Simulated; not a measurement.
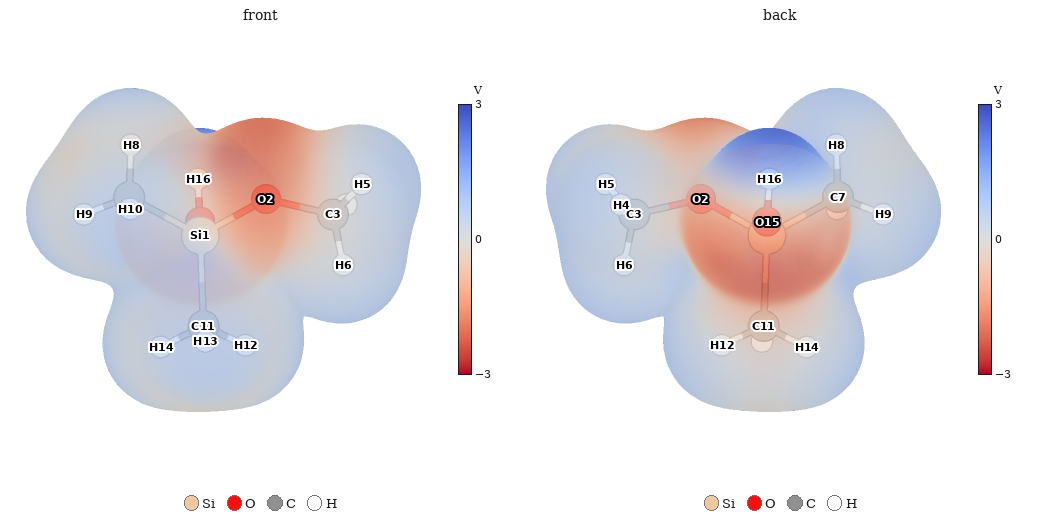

Figure 1: C₃H₁₀O₂Si. The electrostatic potential painted on the density surface at 0.002 e/bohr³, seen from the front and from behind; the colour scale runs from red (negative) to blue (positive).

Method: RKS B3LYP/6-31G.

```xyz
16

Si   -0.0425   -0.0185   -0.0442
O    -0.0132   -0.3125    1.6614
C    -1.1539   -0.2917    2.5522
H    -1.8769   -1.0754    2.2939
H    -0.7786   -0.4710    3.5620
H    -1.6638    0.6808    2.5303
C     1.7820   -0.0646   -0.5409
H     2.2431   -1.0099   -0.2383
H     1.8956    0.0502   -1.6237
H     2.3252    0.7458   -0.0442
C    -0.9352    1.5910   -0.4794
H    -1.9829    1.5548   -0.1658
H    -0.4550    2.4490    0.0022
H    -0.9172    1.7437   -1.5632
O    -0.9775   -1.2344   -0.8491
H    -0.7464   -2.1774   -0.8261
```

Describe the electrostatic potential map.

Answer. The most negative region (about −2.1 V) lies over O15, the most positive (about +2.3 V) over H16. O15 is a likely acceptor of a hydrogen bond.

The B3LYP/6-31G relaxation behind this (16 atoms in its input) took 1.7 min on one thread of Arm Neoverse V1, with a peak memory of 0.19 GiB. Command: `dft run input.yaml --threads 1 --pin off --max-ram 2048MiB --backend cpu --events-out ev --progress --plain --runs-dir out`. The host was shared, and the program was a development build.
